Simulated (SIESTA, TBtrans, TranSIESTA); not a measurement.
# Green-function transport: Ag(111) with the stacking steps - + -, part 3 of 5

Which level of theory is enough for the transmission of Ag(111) with the stacking steps - + -? The current runs along the third cell vector; the first and last atoms are layers of the leads.

SIESTA 5.4.2, TranSIESTA 5.4.2 and TBtrans 5.4.2; PBE, numerical atomic orbitals (DZP), PseudoDojo norm-conserving files converted to PSML; other levels are named step by step (the session's first sound run).

So far, transmission at the Fermi level: step 4 (T(E) at 0 V, case PBE, DZP) 0.784. Also open channels of the lead: step 4 0.805.

### 5. Self-consistent junction, 0 V, case periodic cell

This step: PBE, numerical atomic orbitals (DZP), PseudoDojo norm-conserving files converted to PSML; periodic run of the junction (SIESTA 5.4.2).

Changed here: periodic cell. A periodic run needs no contour and no self-energies in its cycle; at zero bias it agrees with the open one where the leads screen well.

The input, DEV.fdf:

```
SystemLabel DEV
NumberOfAtoms 16
NumberOfSpecies 1
%block ChemicalSpeciesLabel
  1 47 Ag
%endblock ChemicalSpeciesLabel
LatticeConstant 1.0 Ang
%block LatticeVectors
  2.934493 0.000000 0.000000
  1.467247 2.541346 0.000000
  0.000000 0.000000 38.336058
%endblock LatticeVectors
AtomicCoordinatesFormat Ang
%block AtomicCoordinatesAndAtomicSpecies
  0.000000 0.000000 1.198002 1
  1.467247 0.847115 3.594005 1
  2.934493 1.694230 5.990009 1
  0.000000 0.000000 8.386013 1
  1.467247 0.847115 10.782016 1
  2.934493 1.694230 13.178020 1
  1.467247 0.847115 15.574024 1
  2.934493 1.694230 17.970027 1
  1.467247 0.847115 20.366031 1
  2.934493 1.694230 22.762034 1
  0.000000 0.000000 25.158038 1
  1.467247 0.847115 27.554042 1
  2.934493 1.694230 29.950045 1
  0.000000 0.000000 32.346049 1
  1.467247 0.847115 34.742052 1
  2.934493 1.694230 37.138056 1
%endblock AtomicCoordinatesAndAtomicSpecies
XC.Functional GGA
XC.Authors PBE
PAO.BasisSize DZP
PAO.EnergyShift 0.01 Ry
PAO.SplitNorm 0.15
Mesh.Cutoff 300 Ry
ElectronicTemperature 300 K
Spin non-polarized
MaxSCFIterations 200
SCF.MustConverge true
SCF.DM.Tolerance 0.0001
SCF.H.Tolerance 0.001 eV
SCF.Mixer.Method Pulay
SCF.Mixer.Weight 0.05
SCF.Mixer.History 10
WriteMullikenPop 1
%block kgrid.MonkhorstPack
  10 0 0 0.0
  0 10 0 0.0
  0 0 2 0.0
%endblock kgrid.MonkhorstPack
%block TS.Elecs
  Left
  Right
%endblock TS.Elecs
%block TS.Elec.Left
  HS ELEC.TSHS
  DM-init bulk
  chemical-potential Left
  semi-inf-direction -A3
  electrode-position 1
  bulk true
  Eta 0.0001 eV
  Out-of-core true
  tbt.Out-of-core false
%endblock TS.Elec.Left
%block TS.Elec.Right
  HS ELEC.TSHS
  DM-init bulk
  chemical-potential Right
  semi-inf-direction +A3
  electrode-position end -1
  bulk true
  Eta 0.0001 eV
  Out-of-core true
  tbt.Out-of-core false
%endblock TS.Elec.Right
%block TS.ChemPots
  Left
  Right
%endblock TS.ChemPots
%block TS.ChemPot.Left
  mu V/2
  contour.eq
    begin
      C-Left
      T-Left
    end
%endblock TS.ChemPot.Left
%block TS.Contour.C-Left
  part circle
  from -110.0 eV + V/2 to -10 kT + V/2
  points 40
  method g-legendre
%endblock TS.Contour.C-Left
%block TS.Contour.T-Left
  part tail
  from prev to inf
  points 10
  method g-fermi
%endblock TS.Contour.T-Left
%block TS.ChemPot.Right
  mu -V/2
  contour.eq
    begin
      C-Right
      T-Right
    end
%endblock TS.ChemPot.Right
%block TS.Contour.C-Right
  part circle
  from -110.0 eV - V/2 to -10 kT - V/2
  points 40
  method g-legendre
%endblock TS.Contour.C-Right
%block TS.Contour.T-Right
  part tail
  from prev to inf
  points 10
  method g-fermi
%endblock TS.Contour.T-Right
TS.Elecs.Neglect.Principal true
TS.Contours.Eq.Pole 2.5 eV
%block TS.Contours.nEq
  neq
%endblock TS.Contours.nEq
%block TS.Contour.nEq.neq
  part line
  from -|V|/2 - 5 kT to |V|/2 + 5 kT
  delta 0.02 eV
  method mid-rule
%endblock TS.Contour.nEq.neq
Diag.ParallelOverK true
SaveElectrostaticPotential true
DM.UseSaveDM true
SolutionMethod diagon
TS.HS.Save true
```

Launch:

```console
$ OMP_NUM_THREADS=1 mpirun -n 4 siesta DEV.fdf > periodic.scf0.out
```

Output:

```text
[...]
initatomlists: Number of atoms, orbitals, and projectors:     16   304   288
siesta: k-grid: Number of k-points = 116
Attempting to read DM from file... Failed...
InitMesh: MESH = 30 x 30 x 400 = 360000
[...]
iscf     Eharris(eV)        E_KS(eV)     FreeEng(eV)     dDmax    Ef(eV) dHmax(eV)
[...]
scf:   17   -67474.067630   -67474.067629   -67474.077991  0.000112 -2.161565  0.004336
   scf:   18   -67474.067629   -67474.067629   -67474.077992  0.000074 -2.161446  0.001912
   scf:   19   -67474.067630   -67474.067630   -67474.077992  0.000089 -2.161606  0.001062
   scf:   20   -67474.067629   -67474.067629   -67474.077992  0.000073 -2.161515  0.000849
[...]
SCF Convergence by DM+H criterion
max |DM_out - DM_in|         :     0.0000731460
max |H_out - H_in|      (eV) :     0.0008487699
SCF cycle converged after 20 iterations
siesta:         Total =  -67474.067629
siesta:         Fermi =      -2.161515
Job completed
```

Elapsed: 73 s, on 4 MPI ranks of Arm Neoverse V2, shared host; peak memory 0.9 GiB.

Counted from each run's Fermi level, the end layer's on-site energies lie 0.035 eV from those of the bulk electrode, a small step on average.

### 6. T(E) at 0 V, case periodic cell

This step: PBE, numerical atomic orbitals (DZP), PseudoDojo norm-conserving files converted to PSML; Hamiltonian of the periodic cell between leads' self-energies (TBtrans 5.4.2).

The input, TBT.fdf:

```
TS.Voltage 0 eV
TBT.HS DEV.TSHS
%block TBT.k
  18 0 0 0.0
  0 18 0 0.0
  0 0 1 0.0
%endblock TBT.k
%block TBT.Contour.line
  from -1.02 eV to 1.02 eV
  delta 0.04 eV
  method mid-rule
%endblock TBT.Contour.line
TBT.T.Bulk true
TBT.DOS.Gf true
TBT.T.Eig 0
TBT.Elecs.Eta 0.0001 eV
%include DEV.fdf
```

Launch:

```console
$ OMP_NUM_THREADS=1 mpirun -n 4 tbtrans TBT.fdf > periodic.tbt0.out
```

Output:

```text
[set-up: chosen lines alone; mixer, timer, moment and ruler lines and repeats of a warning are left out throughout]
                           *  WELCOME TO TBtrans  *
reinit: Reading from file TBT.fdf
reinit: System Label: DEV
tbt: Number of transport k-points = 164
tbt: Electronic temperature (reference)             =  300.0000 K
tbt: No applied bias
tbt:           >> Electrodes <<
tbt: >> Left
tbt:   Chemical shift                               =    0.000000 eV
tbt:   Electronic temperature                       =  300.000000 K
[...]
tbt:   Electronic temperature                       =  300.000000 K
tbt:   Electrode self-energy imaginary Eta          =  0.1000E-03 eV
ts:              >> TBtrans contour <<
 Left principal cell is perfect!
 Right principal cell is perfect!
Region (10): [A]-device
  [ 4 -- 13 ]
  [ 1 -- 3 ]
  [ 4 -- 6 ]
  [ 14 -- 16 ]
  [ 11 -- 13 ]
Region (6): [TRI] device region
tbt: [memory] sum of electrode and sparse: 5.203 MB
tbt: Estimated file size of DEV.TBT.nc: 9.805 MB
[...]
Currents (ensure entire Fermi function window):
Left -> Right, V [V] / I [A]:  0.00000     V /  0.00000     A
Left -> Right, V [V] / P [W]:  0.00000     V /  0.00000     W
```

The job ended after 45 s (4 MPI ranks; peak memory 0.19 GiB).

One spin. Table of transmission by energy, zero at the Fermi level:

```
energy (eV)  transmission
     -1.000         0.651
     -0.800         0.651
     -0.600         0.669
     -0.400         0.742
     -0.200         0.777
      0.000         0.779
      0.200         0.798
      0.280         0.803
      0.400         0.795
      0.600         0.795
      0.800         0.878
      1.000         0.878
```

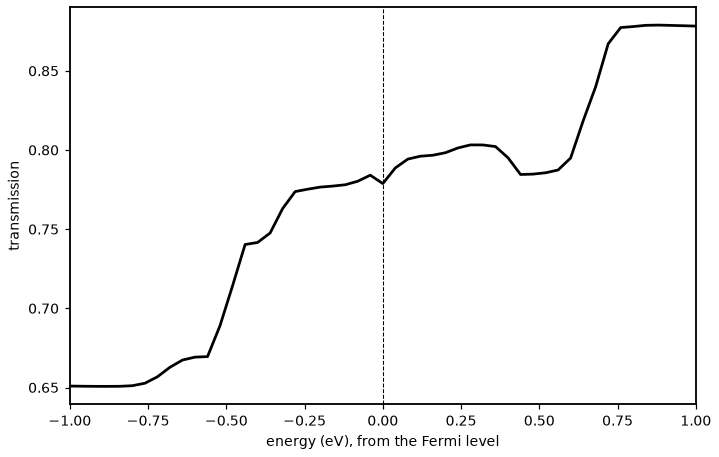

Transmission against energy.

The conductance is 0.784 G0, 0.56 % under that of the case PBE, DZP. Per area that is a resistance of 0.00123 Ω µm², or 0.0415 fΩ m² once the contact resistance of the lead's 0.8113 channels (thermal mean) is taken off.

### 7. Self-consistent junction, 0 V, case energy shift 0.02 Ry

This step: PBE, numerical atomic orbitals (DZP), PseudoDojo norm-conserving files converted to PSML; open system by non-equilibrium Green functions (TranSIESTA 5.4.2).

Changed here: energy shift 0.02 Ry. The energy shift sets how far the orbitals reach: a smaller one gives longer tails, which matter for tunnelling. The electrode was run again at this level first.

Changes to DEV.fdf since step 5:

```diff
@@ -34,3 +34,3 @@
 PAO.BasisSize DZP
-PAO.EnergyShift 0.01 Ry
+PAO.EnergyShift 0.02 Ry
 PAO.SplitNorm 0.15
@@ -41,4 +41,6 @@
 SCF.MustConverge true
-SCF.DM.Tolerance 0.0001
-SCF.H.Tolerance 0.001 eV
+SCF.DM.Tolerance 0.002
+SCF.H.Tolerance 0.03 eV
+TS.SCF.DM.Tolerance 0.0001
+TS.SCF.H.Tolerance 2.205e-04 Ry
 SCF.Mixer.Method Pulay
@@ -136,3 +138,5 @@
 DM.UseSaveDM true
-SolutionMethod diagon
-TS.HS.Save true
+SolutionMethod transiesta
+TS.Voltage 0 eV
+TS.SCF.dQ.Converge false
+TS.Contours.nEq.Eta 0.005 eV
```

Launch:

```console
$ OMP_NUM_THREADS=1 mpirun -n 4 siesta DEV.fdf > short.scf0.out
```

Output:

```text
[...]
initatomlists: Number of atoms, orbitals, and projectors:     16   304   288
siesta: k-grid: Number of k-points = 116
ts: Voltage                                         =    0.0000 Volts
Attempting to read DM, EDM from TSDE file... Failed...
Attempting to read DM from file... Failed...
InitMesh: MESH = 30 x 30 x 400 = 360000
[...]
iscf     Eharris(eV)        E_KS(eV)     FreeEng(eV)     dDmax    Ef(eV) dHmax(eV)
[...]
ts-scf:    7   -75790.074854   -75790.065261   -75790.065261  0.000200 -2.649873  0.017643
[...]
ts-scf:    9   -75790.097739   -75790.089771   -75790.089771  0.000084 -2.649873  0.005833
ts-q:   189.715    56.715     0.284    56.715     0.284 -0.178E-02
ts-scf:   10   -75790.097358   -75790.093428   -75790.093428  0.000036 -2.649873  0.002779
[...]
SCF Convergence by DM+H criterion
max |DM_out - DM_in|         :     0.0000363061
max |H_out - H_in|      (eV) :     0.0027789828
     Q(TS) - Q(dev)          :    -0.0017750145
SCF cycle converged after 10 iterations
Total charge                  [Q]  :    303.99822
Excess charge                [dQ]  : -1.77501E-03
siesta:         Total =  -67456.698375
siesta:         Fermi =      -2.649873
Job completed
```

The job ended after 96 s (4 MPI ranks; peak memory 0.84 GiB).

The open region is not held to a fixed charge; it ends 0.0018 electron under neutrality, which is small.

### 8. Transmission at zero bias, case energy shift 0.02 Ry

This step: PBE, numerical atomic orbitals (DZP), PseudoDojo norm-conserving files converted to PSML; open system by non-equilibrium Green functions (TBtrans 5.4.2).

Changes to TBT.fdf since step 6:

```diff
@@ -1,3 +1,2 @@
 TS.Voltage 0 eV
-TBT.HS DEV.TSHS
 %block TBT.k
```

Launch:

```console
$ OMP_NUM_THREADS=1 mpirun -n 4 tbtrans TBT.fdf > short.tbt0.out
```

Output:

```text
[set-up: chosen lines alone; mixer, timer, moment and ruler lines and repeats of a warning are left out throughout]
                           *  WELCOME TO TBtrans  *
reinit: Reading from file TBT.fdf
reinit: System Label: DEV
tbt: Number of transport k-points = 164
tbt: Electronic temperature (reference)             =  300.0000 K
tbt: No applied bias
tbt:           >> Electrodes <<
tbt: >> Left
tbt:   Chemical shift                               =    0.000000 eV
tbt:   Electronic temperature                       =  300.000000 K
[...]
tbt:   Electronic temperature                       =  300.000000 K
tbt:   Electrode self-energy imaginary Eta          =  0.1000E-03 eV
ts:              >> TBtrans contour <<
 Left principal cell is perfect!
 Right principal cell is perfect!
Region (10): [A]-device
  [ 4 -- 13 ]
  [ 1 -- 3 ]
  [ 4 -- 5 ]
  [ 14 -- 16 ]
  [ 12 -- 13 ]
Region (6): [TRI] device region
tbt: [memory] sum of electrode and sparse: 4.186 MB
tbt: Estimated file size of DEV.TBT.nc: 9.805 MB
[...]
Currents (ensure entire Fermi function window):
Left -> Right, V [V] / I [A]:  0.00000     V /  0.00000     A
Left -> Right, V [V] / P [W]:  0.00000     V /  0.00000     W
```

It took 43 s on 4 MPI ranks; peak memory 0.19 GiB.

One spin. The transmission by energy, zero at the Fermi level:

```
energy (eV)  transmission
     -1.000         0.651
     -0.800         0.651
     -0.600         0.669
     -0.400         0.744
     -0.200         0.776
      0.000         0.781
      0.200         0.800
      0.280         0.803
      0.400         0.783
      0.600         0.790
      0.800         0.879
      1.000         0.879
```

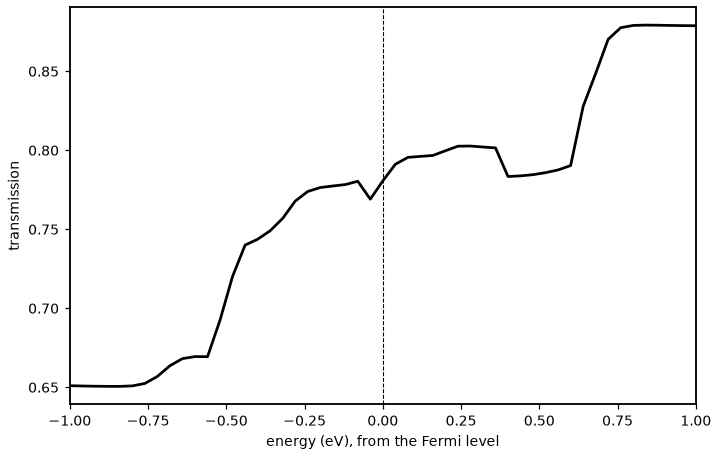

Transmission, plotted against energy.

The conductance is 0.782 G0, 0.83 % under that of the case PBE, DZP. Per area that is a resistance of 0.00123 Ω µm², or 0.0386 fΩ m² once the contact resistance of the lead's 0.8071 channels (thermal mean) is taken off.

### 9. Self-consistent junction, 0 V, case basis SZP

This step: PBE, numerical atomic orbitals (SZP), PseudoDojo norm-conserving files converted to PSML; open system by non-equilibrium Green functions (TranSIESTA 5.4.2).

Changed here: basis SZP. A smaller basis is cheaper as a rule and a larger one more complete; the conductance shows what that is worth. The electrode was run again at this level first.

Changes to DEV.fdf since step 7:

```diff
@@ -33,4 +33,4 @@
 XC.Authors PBE
-PAO.BasisSize DZP
-PAO.EnergyShift 0.02 Ry
+PAO.BasisSize SZP
+PAO.EnergyShift 0.01 Ry
 PAO.SplitNorm 0.15
```

Launch:

```console
$ OMP_NUM_THREADS=1 mpirun -n 4 siesta DEV.fdf > szp.scf0.out
```

Output:

```text
[...]
initatomlists: Number of atoms, orbitals, and projectors:     16   208   288
siesta: k-grid: Number of k-points = 116
ts: Voltage                                         =    0.0000 Volts
Attempting to read DM, EDM from TSDE file... Failed...
Attempting to read DM from file... Failed...
InitMesh: MESH = 30 x 30 x 400 = 360000
[...]
iscf     Eharris(eV)        E_KS(eV)     FreeEng(eV)     dDmax    Ef(eV) dHmax(eV)
[...]
ts-scf:    9   -75770.656005   -75770.647713   -75770.647713  0.000069 -3.350369  0.006788
[...]
ts-scf:   11   -75770.640250   -75770.649085   -75770.649085  0.000085 -3.350369  0.021491
ts-q:   189.604    56.605     0.394    56.605     0.394 -0.277E-02
ts-scf:   12   -75770.660276   -75770.654312   -75770.654312  0.000046 -3.350369  0.001534
[...]
SCF Convergence by DM+H criterion
max |DM_out - DM_in|         :     0.0000459701
max |H_out - H_in|      (eV) :     0.0015338890
     Q(TS) - Q(dev)          :    -0.0027736308
SCF cycle converged after 12 iterations
Total charge                  [Q]  :    303.99723
Excess charge                [dQ]  : -2.77363E-03
siesta:         Total =  -67469.951131
siesta:         Fermi =      -3.350369
Job completed
```

Run time: 54 s. Hardware: 4 MPI ranks; peak memory 0.83 GiB.

The open region is not held to a fixed charge; it ends 0.0028 electron under neutrality, which is small.

### 10. T(E) at 0 V, case basis SZP

This step: PBE, numerical atomic orbitals (SZP), PseudoDojo norm-conserving files converted to PSML; open system by non-equilibrium Green functions (TBtrans 5.4.2).

TBT.fdf is that of step 8.

Launch:

```console
$ OMP_NUM_THREADS=1 mpirun -n 4 tbtrans TBT.fdf > szp.tbt0.out
```

Output:

```text
[set-up: chosen lines alone; mixer, timer, moment and ruler lines and repeats of a warning are left out throughout]
                           *  WELCOME TO TBtrans  *
reinit: Reading from file TBT.fdf
reinit: System Label: DEV
tbt: Number of transport k-points = 164
tbt: Electronic temperature (reference)             =  300.0000 K
tbt: No applied bias
tbt:           >> Electrodes <<
tbt: >> Left
tbt:   Chemical shift                               =    0.000000 eV
tbt:   Electronic temperature                       =  300.000000 K
[...]
tbt:   Electronic temperature                       =  300.000000 K
tbt:   Electrode self-energy imaginary Eta          =  0.1000E-03 eV
ts:              >> TBtrans contour <<
 Left principal cell is perfect!
 Right principal cell is perfect!
Region (10): [A]-device
  [ 4 -- 13 ]
  [ 1 -- 3 ]
  [ 4 -- 6 ]
  [ 14 -- 16 ]
  [ 11 -- 13 ]
Region (6): [TRI] device region
tbt: [memory] sum of electrode and sparse: 3.200 MB
tbt: Estimated file size of DEV.TBT.nc: 6.742 MB
[...]
Currents (ensure entire Fermi function window):
Left -> Right, V [V] / I [A]:  0.00000     V /  0.00000     A
Left -> Right, V [V] / P [W]:  0.00000     V /  0.00000     W
```

Wall time 18 s (4 MPI ranks); peak memory 0.2 GiB.

One spin. Table of transmission by energy, zero at the Fermi level:

```
energy (eV)  transmission
     -1.000         0.651
     -0.880         0.651
     -0.760         0.656
     -0.640         0.669
     -0.520         0.722
     -0.400         0.747
     -0.280         0.779
     -0.160         0.778
     -0.040         0.793
      0.000         0.802
      0.040         0.792
      0.160         0.797
      0.280         0.804
      0.320         0.804
      0.400         0.804
      0.520         0.788
      0.640         0.832
      0.760         0.877
      0.880         0.879
      1.000         0.879
```

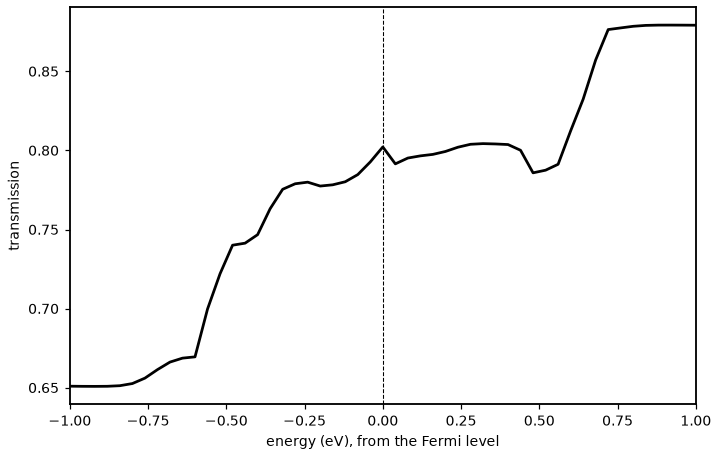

Transmission, plotted against energy.

The conductance is 0.795 G0, 0.87 % over that of the case PBE, DZP. Per area that is a resistance of 0.00121 Ω µm².

### 11. The junction at zero bias, case basis SZ

This step: PBE, numerical atomic orbitals (SZ), PseudoDojo norm-conserving files converted to PSML; open system by non-equilibrium Green functions (TranSIESTA 5.4.2).

Changed here: basis SZ. A smaller basis is cheaper as a rule and a larger one more complete; the conductance shows what that is worth. The electrode was run again at this level first.

Changes to DEV.fdf since step 9:

```diff
@@ -33,3 +33,3 @@
 XC.Authors PBE
-PAO.BasisSize SZP
+PAO.BasisSize SZ
 PAO.EnergyShift 0.01 Ry
```

Launch:

```console
$ OMP_NUM_THREADS=1 mpirun -n 4 siesta DEV.fdf > sz.scf0.out
```

Output:

```text
[...]
initatomlists: Number of atoms, orbitals, and projectors:     16   160   288
siesta: k-grid: Number of k-points = 116
ts: Voltage                                         =    0.0000 Volts
Attempting to read DM, EDM from TSDE file... Failed...
Attempting to read DM from file... Failed...
InitMesh: MESH = 30 x 30 x 400 = 360000
[...]
iscf     Eharris(eV)        E_KS(eV)     FreeEng(eV)     dDmax    Ef(eV) dHmax(eV)
[...]
ts-scf:   11   -75982.847485   -75982.847957   -75982.847957  0.000223  0.807488  0.004803
[...]
ts-scf:   13   -75982.847253   -75982.847616   -75982.847616  0.000079  0.807488  0.014854
ts-q:   189.971    56.973     0.025    56.973     0.025 -0.642E-02
ts-scf:   14   -75982.848138   -75982.847916   -75982.847916  0.000051  0.807488  0.000063
[...]
SCF Convergence by DM+H criterion
max |DM_out - DM_in|         :     0.0000512015
max |H_out - H_in|      (eV) :     0.0000625105
     Q(TS) - Q(dev)          :    -0.0064173754
SCF cycle converged after 14 iterations
Total charge                  [Q]  :    303.99358
Excess charge                [dQ]  : -6.41738E-03
siesta:         Total =  -67420.448686
siesta:         Fermi =       0.807488
Job completed
```

Wall time 20 s (4 MPI ranks); peak memory 0.72 GiB.

The open region is not held to a fixed charge; it ends 0.0064 electron under neutrality, which is small.

### 12. Transmission at zero bias, case basis SZ

This step: PBE, numerical atomic orbitals (SZ), PseudoDojo norm-conserving files converted to PSML; open system by non-equilibrium Green functions (TBtrans 5.4.2).

TBT.fdf is that of step 10.

Launch:

```console
$ OMP_NUM_THREADS=1 mpirun -n 4 tbtrans TBT.fdf > sz.tbt0.out
```

Output:

```text
[set-up: chosen lines alone; mixer, timer, moment and ruler lines and repeats of a warning are left out throughout]
                           *  WELCOME TO TBtrans  *
reinit: Reading from file TBT.fdf
reinit: System Label: DEV
tbt: Number of transport k-points = 164
tbt: Electronic temperature (reference)             =  300.0000 K
tbt: No applied bias
tbt:           >> Electrodes <<
tbt: >> Left
tbt:   Chemical shift                               =    0.000000 eV
tbt:   Electronic temperature                       =  300.000000 K
[...]
tbt:   Electronic temperature                       =  300.000000 K
tbt:   Electrode self-energy imaginary Eta          =  0.1000E-03 eV
ts:              >> TBtrans contour <<
 Left principal cell is perfect!
 Right principal cell is perfect!
Region (10): [A]-device
  [ 4 -- 13 ]
  [ 1 -- 3 ]
  [ 4 -- 6 ]
  [ 14 -- 16 ]
  [ 11 -- 13 ]
Region (6): [TRI] device region
tbt: [memory] sum of electrode and sparse: 1.345 MB
tbt: Estimated file size of DEV.TBT.nc: 5.210 MB
[...]
Currents (ensure entire Fermi function window):
Left -> Right, V [V] / I [A]:  0.00000     V /  0.00000     A
Left -> Right, V [V] / P [W]:  0.00000     V /  0.00000     W
```

Run time: 9.4 s. Hardware: 4 MPI ranks; peak memory 0.21 GiB.

One spin. Transmission against energy, zero at the Fermi level:

```
energy (eV)  transmission
     -1.000         0.743
     -0.920         0.744
     -0.800         0.759
     -0.720         0.780
     -0.600         0.781
     -0.520         0.781
     -0.400         0.781
     -0.320         0.781
     -0.200         0.781
     -0.120         0.781
      0.000         0.797
      0.120         0.836
      0.200         0.870
      0.320         0.872
      0.400         0.872
      0.480         0.873
      0.600         0.873
      0.720         0.903
      0.800         0.906
      0.880         0.907
      1.000         0.909
```

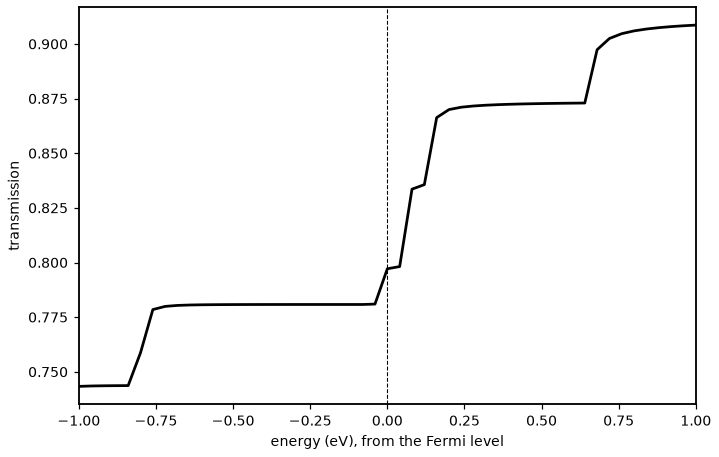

Transmission against energy.

The conductance is 0.796 G0, 0.95 % over that of the case PBE, DZP. Per area that is a resistance of 0.00121 Ω µm².

(Continued in part 4 of 5.)

[Logs are printed without paths, hosts, clocks, repeated set-up lines and the standing remarks that a program may print on its own settings, such as how far it seeks lower states.]

[Hosts, paths, dates, database ids (printed as entryN), source tags and the programs' standing remarks are cut or masked in the printed files.]

[The hand estimate by Mott's formula is printed only where it lies within 25 % of the full integral.]
